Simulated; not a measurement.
# Dielectric response of BeS (110) films, part 3 of 5

Aim: the electronic and static ε of zincblende BeS (110) from films of several thicknesses in a field.

Plane-wave DFT, PBE, built-in PAW (set soft_1); PAW set soft_1 (the session's first sound run).

So far, equivalent conductor thickness p/(ε₀AE) (Å): step 6 (response with the atoms held, 10 atoms, units 5) 7.61; step 9 (ions relaxed) 8.12.

### Step 10. Relaxation, 16 atoms, units 8

This step: plane-wave DFT, PBE, built-in PAW (set soft_1); PAW set soft_1.

System of this step: BeS (110), 8 units. The cell holds 16 atoms: 8 Be and 8 S. Cell: a = 3.444 Å, b = 4.870 Å, c = 30.053 Å, α = 90.0°, β = 90.0°, γ = 90.0°. It derives from BeS (zincblende BeS). Vacuum lies along c.

The next thickness, treated alike, so that differences show the interior and the faces cancel.

Contents of input.yaml:

```yaml
crystal:
  lattice:
    - [3.44361002, 0.0, 0.0]
    - [0.0, 4.87, 0.0]
    - [0.0, 0.0, 30.0526350853]
  atoms:
    - { symbol: Be, position: [0.5, 0.5, 0.299474571] }
    - { symbol: S, position: [0.0, 0.75, 0.299474571] }
    - { symbol: Be, position: [0.0, 0.0, 0.3567675507] }
    - { symbol: S, position: [0.5, 0.25, 0.3567675507] }
    - { symbol: Be, position: [0.5, 0.5, 0.4140605304] }
    - { symbol: S, position: [0.0, 0.75, 0.4140605304] }
    - { symbol: Be, position: [0.0, 0.0, 0.4713535101] }
    - { symbol: S, position: [0.5, 0.25, 0.4713535101] }
    - { symbol: Be, position: [0.5, 0.5, 0.5286464899] }
    - { symbol: S, position: [0.0, 0.75, 0.5286464899] }
    - { symbol: Be, position: [0.0, 0.0, 0.5859394696] }
    - { symbol: S, position: [0.5, 0.25, 0.5859394696] }
    - { symbol: Be, position: [0.5, 0.5, 0.6432324493] }
    - { symbol: S, position: [0.0, 0.75, 0.6432324493] }
    - { symbol: Be, position: [0.0, 0.0, 0.700525429] }
    - { symbol: S, position: [0.5, 0.25, 0.700525429] }
kpoints:
  mp_grid: { grid: [8, 6, 1] }
hamiltonian:
  xc: pbe
  pseudopotentials: { kind: paw, paw: { folder: soft_1 } }
scf:
  occupations: { method: fixed }
  convergence: { dr2_threshold: 1.0e-09 }
efield:
  axis: 3
  dipole_correction: true
  ramp_position: 0.97
  ramp_width: 0.06
relax:
  f_tol: 0.003
  max_steps: 100
output:
  write_potential: true
  write_density: true
  volumetric_format: npy
```

The run is started by

```sh
$ dft run input.yaml --threads 4 --pin off --max-ram 8192MiB --backend cpu --events-out ev --progress --plain --runs-dir out
```

Numbers of over 12 decimals in the logs are rounded to 6 here.

Log:

```text
[...]
Crystal: 16 atoms, lattice volume = 503.994 Å³
Basis set: ecut = 420 eV, 9775 PW (Γ), exchange–correlation on 48×72×432 points (8 copies of the dense FFT grid, shifted against one another)
Bands: 48, of which v1, the nominal top of the filled ones, is band 32 counted from 1 (31 counted from 0)
Symmetry: 2 space group operations
[...]
- { symbol: Be, position: [-3.8897030830361673e-19, -0.0092433, 0.585538] }
    - { symbol: S, position: [0.5, 0.242425, 0.586495] }
    - { symbol: Be, position: [0.5, 0.488723, 0.645689] }
    - { symbol: S, position: [2.096356110813758e-19, 0.739359, 0.643449] }
    - { symbol: Be, position: [-1.2298685340186174e-17, 0.056931, 0.687832] }
    - { symbol: S, position: [0.5, 0.250620, 0.704005] }
[key lines of the parts left out:]
SCF converged after 7 iterations
Free energy (F): -7974.426065 eV
Fermi energy:    -1.154886 eV
Dipole field:    D = -0.000000 V/Å  (p = -0.000000 e·Å, saw-weighted, corrected)
Work function:   Φ+ = 6.4750 eV   Φ− = 6.4750 eV
```

It took 1.9 min on 4 threads of Arm Neoverse N1, shared host; peak memory 1 GiB; 7.4 min of CPU time.

Step by step:

```
step  energy less that of the first step (eV)  largest force component (eV/Å)
   1                                   0.0000                          1.6745
   2                                  -0.8183                          0.8273
   3                                  -1.1142                          0.1950
   4                                  -1.1355                          0.0383
   5                                  -1.1357                          0.0458
   6                                  -1.1364                          0.0022
```

The run keeps the 2 symmetry operations that it works with, so distortions that break them were not tested.

The atoms that moved most (Å):

```
atom     dx      dy      dz  length
Be15  0.000   0.277  -0.381   0.472
 Be1  0.000   0.277   0.381   0.472
 S16  0.000   0.003   0.105   0.105
  S2  0.000   0.003  -0.105   0.105
 Be3  0.000  -0.055  -0.074   0.092
Be13  0.000  -0.055   0.074   0.092
  S4  0.000  -0.052  -0.007   0.052
 S14  0.000  -0.052   0.007   0.052
```

The relaxation took 6 steps and lowered the energy by 1.1 eV; the largest force on the free atoms ends at 0.0022 eV/Å.

The gap is 2.87 eV, with the valence edge 6.47 eV and the conduction edge 3.61 eV under the upper vacuum level.

### Step 11. Single point on the relaxed film, 16 atoms, units 8

The next thickness, treated alike, so that differences show the interior and the faces cancel.

Contents of input.yaml:

```yaml
crystal:
  lattice:
    - [3.44361002, 0.0, 0.0]
    - [0.0, 4.87, 0.0]
    - [0.0, 0.0, 30.0526350853]
  atoms:
    - { symbol: Be, position: [0.5, 0.5569308905, 0.312168027] }
    - { symbol: S, position: [0.0, 0.7506200689, 0.2959954468] }
    - { symbol: Be, position: [0.0, -0.0112769173, 0.3543109944] }
    - { symbol: S, position: [0.5, 0.2393585932, 0.3565511856] }
    - { symbol: Be, position: [0.5, 0.490756682, 0.4144619869] }
    - { symbol: S, position: [0.0, 0.7424250914, 0.4135048706] }
    - { symbol: Be, position: [0.0, -0.0095578804, 0.4710486675] }
    - { symbol: S, position: [0.5, 0.2407434227, 0.4714937768] }
    - { symbol: Be, position: [0.5, 0.4904421274, 0.5289513337] }
    - { symbol: S, position: [0.0, 0.7407434285, 0.5285062209] }
    - { symbol: Be, position: [0.0, -0.0092433029, 0.5855380139] }
    - { symbol: S, position: [0.5, 0.2424251043, 0.5864951286] }
    - { symbol: Be, position: [0.5, 0.4887231005, 0.6456890063] }
    - { symbol: S, position: [0.0, 0.7393586069, 0.6434488139] }
    - { symbol: Be, position: [0.0, 0.0569309024, 0.6878319735] }
    - { symbol: S, position: [0.5, 0.2506200817, 0.7040045537] }
kpoints:
  mp_grid: { grid: [8, 6, 1] }
hamiltonian:
  xc: pbe
  pseudopotentials: { kind: paw, paw: { folder: soft_1 } }
scf:
  occupations: { method: fixed }
  convergence: { dr2_threshold: 1.0e-09 }
efield:
  axis: 3
  dipole_correction: true
  ramp_position: 0.97
  ramp_width: 0.06
output:
  eigenvalues: true
  write_potential: true
  write_density: true
  volumetric_format: npy
  elf: true
```

Log:

```text
[...]
Crystal: 16 atoms, lattice volume = 503.994 Å³
Basis set: ecut = 420 eV, 9775 PW (Γ)
Bands: 48, of which v1, the nominal top of the filled ones, is band 32 counted from 1 (31 counted from 0)
Symmetry: 2 space group operations
k-points: 20 of 48 (time reversal used)
[...]
k-point 1: bands = [... 28 lower, -1.4871, -1.4793, -1.4114, -1.3086, 2.4201, 2.9921, 3.6712, 3.7887, ... 12 higher]
  k-point 2: bands = [... 28 lower, -1.9474, -1.9398, -1.5556, -1.5262, 2.8986, 3.3419, 3.8331, 3.9060, ... 12 higher]
  k-point 19: bands = [... 28 lower, -2.2213, -2.2213, -1.7173, -1.7173, 3.1301, 3.1301, 4.6661, 4.6661, ... 12 higher]
[key lines of the parts left out:]
SCF converged after 10 iterations
Free energy (F): -7974.426599 eV
Fermi energy:    -1.154856 eV
Dipole field:    D = -0.000002 V/Å  (p = -0.000004 e·Å, saw-weighted, corrected)
Work function:   Φ+ = 6.4750 eV   Φ− = 6.4749 eV
```

Wall time 33 s (4 threads); peak memory 1.1 GiB; 2.2 min of CPU time.

The gap is 2.87 eV, with the valence edge 6.47 eV and the conduction edge 3.61 eV under the upper vacuum level.

### Step 12. Atoms held, 16 atoms, units 8, field 0.1 V/Å

Edit input.yaml of step 11 so:

```diff
@@ -29,3 +29,3 @@
   occupations: { method: fixed }
-  convergence: { dr2_threshold: 1.0e-09 }
+  convergence: { dr2_threshold: 1.0e-10 }
 efield:
@@ -33,6 +33,6 @@
   dipole_correction: true
-  ramp_position: 0.97
-  ramp_width: 0.06
+  ramp_position: 0.9619
+  ramp_width: 0.0762
+  amplitude: 0.1
 output:
-  eigenvalues: true
   write_potential: true
@@ -40,2 +40 @@
   volumetric_format: npy
-  elf: true
```

Log:

```text
[...]
Crystal: 16 atoms, lattice volume = 503.994 Å³
Basis set: ecut = 420 eV, 9775 PW (Γ)
Bands: 48, of which v1, the nominal top of the filled ones, is band 32 counted from 1 (31 counted from 0)
Symmetry: 2 space group operations
k-points: 20 of 48 (time reversal used)
[...]
k-point 0: bands = [... 28 lower, -1.3896, -1.3014, -1.2227, -1.1376, 2.2217, 2.8329, 3.5402, 3.6247, ... 12 higher]
  k-point 1: bands = [... 28 lower, -1.4987, -1.4903, -1.3842, -1.2861, 2.4126, 2.9952, 3.6291, 3.7529, ... 12 higher]
  k-point 2: bands = [... 28 lower, -1.9349, -1.8909, -1.6223, -1.4549, 2.8878, 3.3442, 3.7858, 3.9370, ... 12 higher]
  k-point 19: bands = [... 28 lower, -2.2715, -2.1605, -1.8120, -1.6207, 3.0205, 3.2384, 4.6456, 4.6686, ... 12 higher]
[key lines of the parts left out:]
SCF converged after 12 iterations
Free energy (F): -7974.432067 eV
Fermi energy:    -1.137575 eV
Dipole field:    D = 0.039264 V/Å  (p = 0.109360 e·Å, saw-weighted, corrected)
```

Run time: 34 s. Hardware: 4 threads; peak memory 1.1 GiB; 2.2 min of CPU time.

The dipole is 0.109 e·Å, and the gap on the mesh 2.766 eV.

### Step 13. Single point, 16 atoms, units 8, field -0.1 V/Å

Edit input.yaml of step 12 so:

```diff
@@ -35,3 +35,3 @@
   ramp_width: 0.0762
-  amplitude: 0.1
+  amplitude: -0.1
 output:
```

Log:

```text
[...]
Crystal: 16 atoms, lattice volume = 503.994 Å³
Basis set: ecut = 420 eV, 9775 PW (Γ)
Bands: 48, of which v1, the nominal top of the filled ones, is band 32 counted from 1 (31 counted from 0)
Symmetry: 2 space group operations
k-points: 20 of 48 (time reversal used)
[...]
k-point 0: bands = [... 28 lower, -1.3896, -1.3014, -1.2227, -1.1376, 2.2217, 2.8329, 3.5402, 3.6247, ... 12 higher]
  k-point 1: bands = [... 28 lower, -1.4987, -1.4903, -1.3842, -1.2861, 2.4126, 2.9952, 3.6291, 3.7529, ... 12 higher]
  k-point 2: bands = [... 28 lower, -1.9349, -1.8909, -1.6223, -1.4549, 2.8878, 3.3442, 3.7858, 3.9370, ... 12 higher]
  k-point 19: bands = [... 28 lower, -2.2715, -2.1605, -1.8120, -1.6207, 3.0205, 3.2384, 4.6456, 4.6686, ... 12 higher]
[key lines of the parts left out:]
SCF converged after 12 iterations
Free energy (F): -7974.432067 eV
Fermi energy:    -1.137575 eV
Dipole field:    D = -0.039264 V/Å  (p = -0.109360 e·Å, saw-weighted, corrected)
```

Elapsed: 35 s, on 4 threads; peak memory 1.1 GiB; 2.3 min of CPU time.

The dipole is -0.109 e·Å, and the gap on the mesh 2.766 eV.

### Step 14. Response with the atoms held, 16 atoms, units 8

This step: plane-wave DFT, PBE, built-in PAW (set soft_1); response to a field along the normal, atoms held; PAW set soft_1.

Local field over the applied field, running mean. From the potentials at -0.1 and 0.1 V/Å; running mean over 1.722 Å, taken twice. Local field over applied field against z:

```
z (Å)  local field over applied field
    4                           1.000
    6                           0.973
    8                           0.540
   10                           0.173
   12                           0.187
   14                           0.189
   16                           0.189
   18                           0.186
   20                           0.173
   22                           0.522
   24                           0.970
```

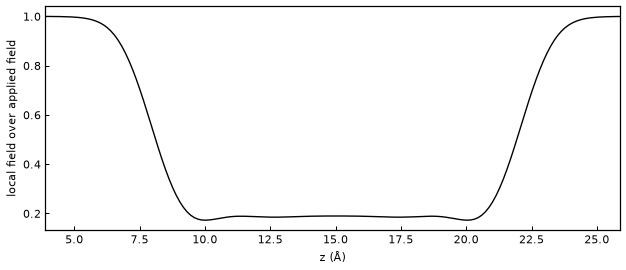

Local field over applied field, plotted against z.

The induced dipole is that of a conductor 11.80 Å thick.

### Step 15. Relaxing the film, 24 atoms, units 12

This step: plane-wave DFT, PBE, built-in PAW (set soft_1); PAW set soft_1.

System of this step: BeS (110), 12 units. The cell holds 24 atoms: 12 Be and 12 S. Its edges and angles: a = 3.444 Å, b = 4.870 Å, c = 36.940 Å, α = 90.0°, β = 90.0°, γ = 90.0°. It derives from BeS (zincblende BeS). Vacuum lies along c.

The next thickness, treated alike, so that differences show the interior and the faces cancel.

Contents of input.yaml:

```yaml
crystal:
  lattice:
    - [3.44361002, 0.0, 0.0]
    - [0.0, 4.87, 0.0]
    - [0.0, 0.0, 36.9398551341]
  atoms:
    - { symbol: Be, position: [0.5, 0.5, 0.2436392879] }
    - { symbol: S, position: [0.0, 0.75, 0.2436392879] }
    - { symbol: Be, position: [0.0, 0.0, 0.2902503265] }
    - { symbol: S, position: [0.5, 0.25, 0.2902503265] }
    - { symbol: Be, position: [0.5, 0.5, 0.336861365] }
    - { symbol: S, position: [0.0, 0.75, 0.336861365] }
    - { symbol: Be, position: [0.0, 0.0, 0.3834724036] }
    - { symbol: S, position: [0.5, 0.25, 0.3834724036] }
    - { symbol: Be, position: [0.5, 0.5, 0.4300834422] }
    - { symbol: S, position: [0.0, 0.75, 0.4300834422] }
    - { symbol: Be, position: [0.0, 0.0, 0.4766944807] }
    - { symbol: S, position: [0.5, 0.25, 0.4766944807] }
    - { symbol: Be, position: [0.5, 0.5, 0.5233055193] }
    - { symbol: S, position: [0.0, 0.75, 0.5233055193] }
    - { symbol: Be, position: [0.0, 0.0, 0.5699165578] }
    - { symbol: S, position: [0.5, 0.25, 0.5699165578] }
    - { symbol: Be, position: [0.5, 0.5, 0.6165275964] }
    - { symbol: S, position: [0.0, 0.75, 0.6165275964] }
    - { symbol: Be, position: [0.0, 0.0, 0.663138635] }
    - { symbol: S, position: [0.5, 0.25, 0.663138635] }
    - { symbol: Be, position: [0.5, 0.5, 0.7097496735] }
    - { symbol: S, position: [0.0, 0.75, 0.7097496735] }
    - { symbol: Be, position: [0.0, 0.0, 0.7563607121] }
    - { symbol: S, position: [0.5, 0.25, 0.7563607121] }
kpoints:
  mp_grid: { grid: [8, 6, 1] }
hamiltonian:
  xc: pbe
  pseudopotentials: { kind: paw, paw: { folder: soft_1 } }
scf:
  occupations: { method: fixed }
  convergence: { dr2_threshold: 1.0e-09 }
efield:
  axis: 3
  dipole_correction: true
  ramp_position: 0.97
  ramp_width: 0.06
relax:
  f_tol: 0.003
  max_steps: 100
output:
  write_potential: true
  write_density: true
  volumetric_format: npy
```

Log:

```text
[...]
Crystal: 24 atoms, lattice volume = 619.495 Å³
Basis set: ecut = 420 eV, 12037 PW (Γ), exchange–correlation on 48×72×500 points (8 copies of the dense FFT grid, shifted against one another)
Bands: 72, of which v1, the nominal top of the filled ones, is band 48 counted from 1 (47 counted from 0)
Symmetry: 2 space group operations
[...]
- { symbol: Be, position: [-1.1348762597082389e-18, -0.00614319, 0.662996] }
    - { symbol: S, position: [0.500000, 0.245515, 0.663736] }
    - { symbol: Be, position: [0.500000, 0.491811, 0.711898] }
    - { symbol: S, position: [-7.70511775737991e-19, 0.742448, 0.710098] }
    - { symbol: Be, position: [-2.675253129653072e-18, 0.060024, 0.746201] }
    - { symbol: S, position: [0.500000, 0.253736, 0.759347] }
[key lines of the parts left out:]
SCF converged after 7 iterations
Free energy (F): -11962.289074 eV
Fermi energy:    0.042647 eV
Dipole field:    D = 0.000000 V/Å  (p = 0.000001 e·Å, saw-weighted, corrected)
Work function:   Φ+ = 6.4560 eV   Φ− = 6.4560 eV
```

Run time: 4.1 min. Hardware: 4 threads; peak memory 1.5 GiB.

Step by step:

```
step  energy less that of the first step (eV)  largest force component (eV/Å)
   1                                   0.0000                          1.6741
   2                                  -0.8196                          0.8258
   3                                  -1.1145                          0.1924
   4                                  -1.1360                          0.0384
   5                                  -1.1363                          0.0418
   6                                  -1.1369                          0.0027
```

Forces are held to the 2 operations that the run works with; a distortion that breaks them can't arise in this run.

The atoms that moved most (Å):

```
atom     dx      dy      dz  length
 Be1  0.000   0.292   0.375   0.476
Be23  0.000   0.292  -0.375   0.476
  S2  0.000   0.018  -0.110   0.112
 S24  0.000   0.018   0.110   0.112
Be21  0.000  -0.040   0.079   0.089
 Be3  0.000  -0.040  -0.079   0.089
 S22  0.000  -0.037   0.013   0.039
  S4  0.000  -0.037  -0.013   0.039
```

Final coordinates:

```cif
data_structure
_symmetry_space_group_name_H-M 'P 1'
_symmetry_Int_Tables_number 1
_cell_length_a 3.4436
_cell_length_b 4.8700
_cell_length_c 36.9399
_cell_angle_alpha 90.000
_cell_angle_beta 90.000
_cell_angle_gamma 90.000
_cell_volume 619.50
loop_
_atom_site_label
_atom_site_type_symbol
_atom_site_fract_x
_atom_site_fract_y
_atom_site_fract_z
_atom_site_occupancy
Be1 Be 0.50000 0.56002 0.25380 1
S2 S 0.00000 0.75374 0.24065 1
Be3 Be 0.00000 0.99181 0.28810 1
S4 S 0.50000 0.24245 0.28990 1
Be5 Be 0.50000 0.49386 0.33700 1
S6 S 0.00000 0.74551 0.33626 1
Be7 Be 0.00000 0.99338 0.38311 1
S8 S 0.50000 0.24376 0.38338 1
Be9 Be 0.50000 0.49387 0.43002 1
S10 S 0.00000 0.74398 0.42991 1
Be11 Be 0.00000 0.99372 0.47662 1
S12 S 0.50000 0.24391 0.47668 1
Be13 Be 0.50000 0.49372 0.52338 1
S14 S 0.00000 0.74391 0.52332 1
Be15 Be 0.00000 0.99387 0.56998 1
S16 S 0.50000 0.24398 0.57009 1
Be17 Be 0.50000 0.49338 0.61689 1
S18 S 0.00000 0.74376 0.61662 1
Be19 Be 0.00000 0.99386 0.66300 1
S20 S 0.50000 0.24551 0.66374 1
Be21 Be 0.50000 0.49181 0.71190 1
S22 S 0.00000 0.74245 0.71010 1
Be23 Be 0.00000 0.06002 0.74620 1
S24 S 0.50000 0.25374 0.75935 1
```

Running mean over 1.722 Å of the planar mean; the ramp of the sawtooth is left out. The electron's electrostatic potential energy less the highest filled level by z:

```
z (Å)  electron's electrostatic potential energy less the highest filled level (eV)
    4                                                                          6.46
    6                                                                          6.44
    8                                                                          3.11
   10                                                                         -3.43
   12                                                                         -2.72
   14                                                                         -2.80
   16                                                                         -2.80
   18                                                                         -2.80
   20                                                                         -2.79
   22                                                                         -2.79
   24                                                                         -2.77
   26                                                                         -2.98
   28                                                                         -1.69
   30                                                                          6.26
   32                                                                          6.46
```

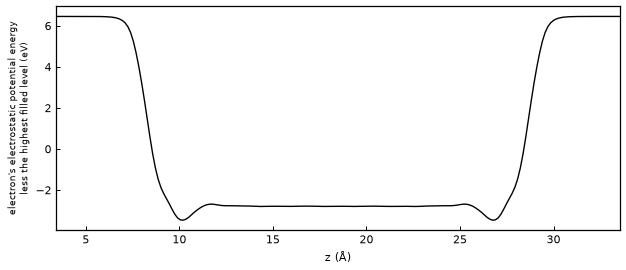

Electron's electrostatic potential energy less the highest filled level, plotted against z.

The relaxation took 6 steps and lowered the energy by 1.1 eV; the largest force on the free atoms ends at 0.0027 eV/Å.

The gap is 2.84 eV, with the valence edge 6.46 eV and the conduction edge 3.62 eV under the upper vacuum level.

### Step 16. The series together

Times are for 4 threads of Arm Neoverse N1, shared host. The runs compared:

```
no.  units  gap by band count (eV)  ionisation energy, upper face (eV)  electron affinity, upper face (eV)     time  memory (GiB)
  1      5                   2.707                               6.522                               3.815     55 s          0.75
  2      8                   2.865                               6.475                               3.610  1.9 min           1.0
  3     12                   2.836                               6.456                               3.620  4.1 min           1.5
```

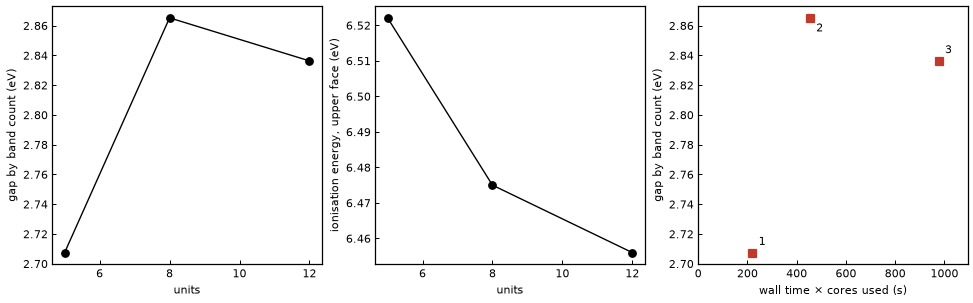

The series as plots; the last panel sets the first result against cost, with the runs numbered as in the table.

The valence density, planar mean (5) oscillates, so the rows of the table below give means over windows of 1 Å about each position, cut where the curve ends. Its maxima inside the range that stand out by 2 % of the span (Å: e/Å³): 9.3: 0.289, 10.4: 0.299, 12.7: 0.289, 14.5: 0.299, 15.6: 0.289. Its minima: 9.8: 0.250, 11.6: 0.248, 13.3: 0.248, 15.1: 0.250.

The runs together. Valence density, planar mean against z; means over each step:

```
z (Å)  5 (e/Å³)  8 (e/Å³)  12 (e/Å³)
    5    1.4e-5    1.5e-5     1.5e-5
    6    3.0e-4    3.1e-4     3.1e-4
    7   0.00663   0.00690    0.00705
    8     0.104     0.106      0.107
    9     0.269     0.268      0.269
   10     0.273     0.272      0.272
   11     0.282     0.283      0.283
   12     0.274     0.275      0.276
   13     0.270     0.270      0.270
   14     0.287     0.284      0.284
   15     0.270     0.269      0.269
   16     0.262     0.285      0.285
   17    0.0825     0.269      0.271
   18   0.00469     0.277      0.277
   19    2.1e-4     0.281      0.279
   20    9.9e-6     0.274      0.269
   21    4.9e-7     0.271      0.286
   22         0     0.116      0.269
   23         0   0.00800      0.283
   24         0    3.6e-4      0.271
```

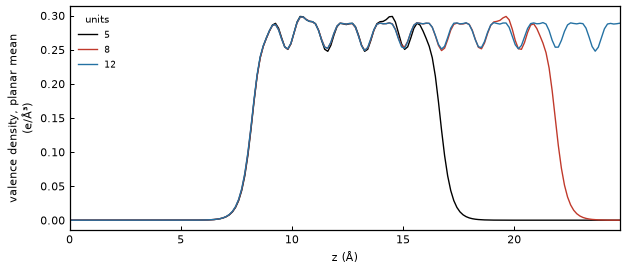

Valence density, planar mean, plotted against z.

[end of part 3 of 5]

[Logs are printed without paths, hosts, clocks, repeated set-up lines and the standing remarks that a program may print on its own settings, such as how far it seeks lower states.]

[Hosts, paths, dates, database ids (printed as entryN), source tags and the programs' standing remarks are cut or masked in the printed files.]

[Maps of the electrostatic potential energy from the program leave out the sawtooth potential of an applied field or a dipole correction, so their vacuum need not be flat; planar profiles and work functions include it.]
